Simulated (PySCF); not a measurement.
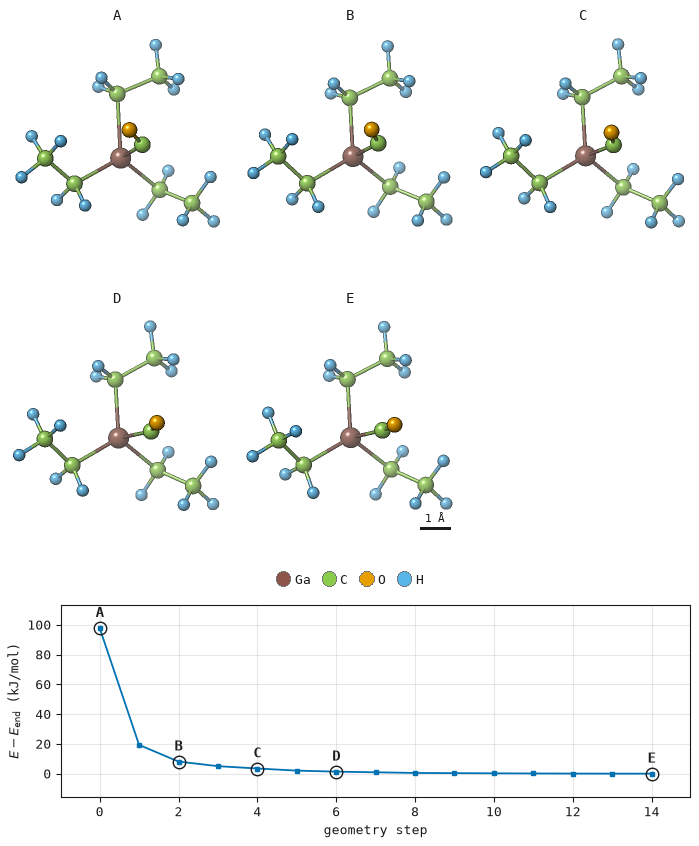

Frames of a relaxation of C$_{7}$H$_{15}$GaO, marked on the history of the run. Style: ball-and-stick. Shown at a tilt.

The start comes from GFN2-xTB. Its atoms were then displaced at random by about 0.03 Å.

Method: PySCF, PBE0-D3(BJ)/def2-SVP geometry optimisation, gas phase. 

Describe the path.

Answer. The energy falls by 97.8 kJ/mol in 14 geometry steps. The largest move after the best rigid fit is that of the O atom, 1.17 Å. Largest moves by element: O 1.17 Å, H 0.50 Å, C 0.28 Å, Ga 0.16 Å. Among the contacts that change: C–Ga 2.099 → 2.296 Å, C–Ga 2.182 → 2.001 Å, C–Ga 2.095 → 1.999 Å, C–H 1.175 → 1.104 Å. Among the angles between lasting bonds that change: Ga–C–O 135.1° → 172.8°, C–Ga–C 115.1° → 99.5°, C–Ga–C 83.8° → 93.5°. Cost: 5.5 min on 2 threads of Intel(R) Xeon(R) Platinum 8259CL CPU @ 2.50GHz, with other jobs on the host. From step 0 to 2: the O atom moves most (0.35 Å), energy −89.7 kJ/mol. From step 2 to 4: the O atom moves most (0.27 Å), energy −4.66 kJ/mol. From step 4 to 6: the O atom moves most (0.46 Å), energy −2.12 kJ/mol. From step 6 to 14: an H atom moves most (0.23 Å), energy −1.35 kJ/mol.

```csv
step,"E − E(0), kJ/mol"
0,0.00
1,-78.52
2,-89.71
3,-92.80
4,-94.37
5,-95.79
6,-96.50
7,-96.91
8,-97.36
9,-97.50
10,-97.62
11,-97.70
12,-97.78
13,-97.82
14,-97.85
```
